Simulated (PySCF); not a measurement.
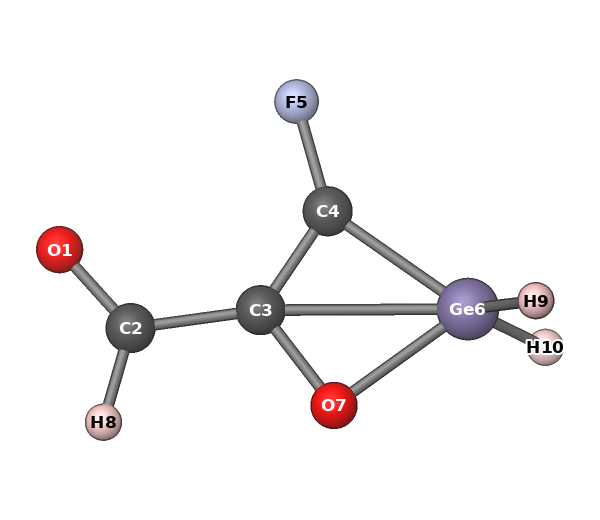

The geometry was computed by an optimisation with PBE0-D3(BJ)/def2-SVP. No frequency run is at hand to confirm it as a minimum. Method: delta-SCF UKS SCAN, pcX-1 on the ionised atom, pcseg-1 elsewhere, spin-free X2C (PySCF 2.14.0).

Give the core-electron binding energies (to vacuum) of O1 1s, C2 1s, C3 1s, C4 1s, F5 1s, O7 1s.

| atom | level | binding energy (eV) |
| --- | --- | --- |
| O1 | 1s | 537.6 |
| C2 | 1s | 293.2 |
| C3 | 1s | 292.5 |
| C4 | 1s | 292.6 |
| F5 | 1s | 693.6 |
| O7 | 1s | 538.5 |

The PySCF run behind this (10 atoms in its input) needed 40 s of wall time on one thread of Arm Neoverse V1, with a peak memory of 0.52 GiB. The host was shared with other jobs, which can slow a run.
